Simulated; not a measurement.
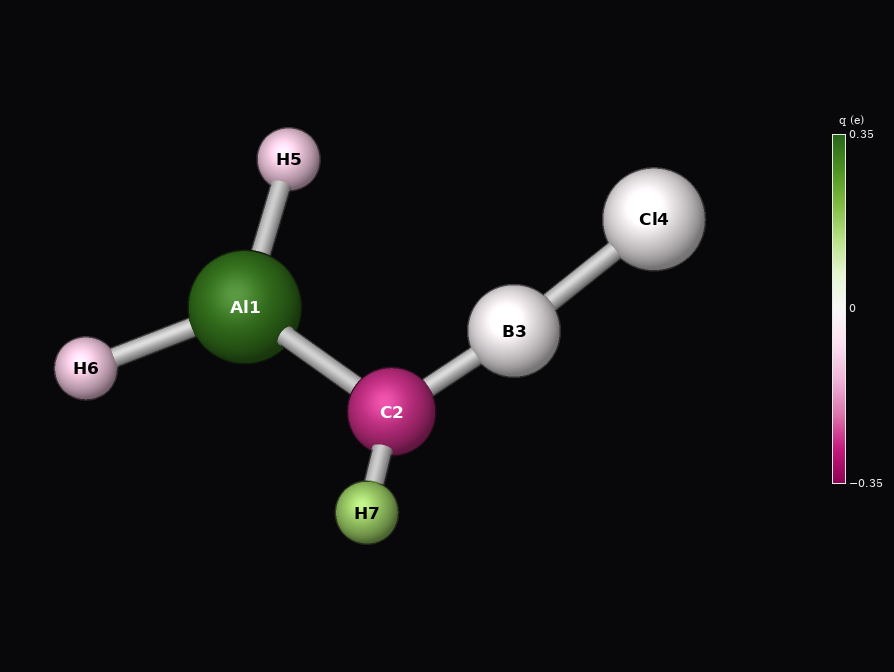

Atoms are coloured by their Mulliken charges. The geometry was computed by an optimisation with PBE0-D4/def2-TZVP. No frequency run is at hand to confirm it as a minimum. Method: RKS PBE0-D4/def2-TZVP.

Give the Mulliken charges atom by atom.

```
atom  value (e)
 Al1       0.32
  C2      −0.27
  B3      −0.01
 Cl4      −0.01
  H5      −0.10
  H6      −0.10
  H7       0.17
```

Mulliken values depend strongly on the basis set and can even reverse the polarity of a bond.

Time and hardware: the PBE0-D4/def2-TZVP relaxation behind this (7 atoms in its input) needed 38 s (wall time) on 2 threads of Arm Neoverse V2. The host was shared with other jobs. The program was a development build.
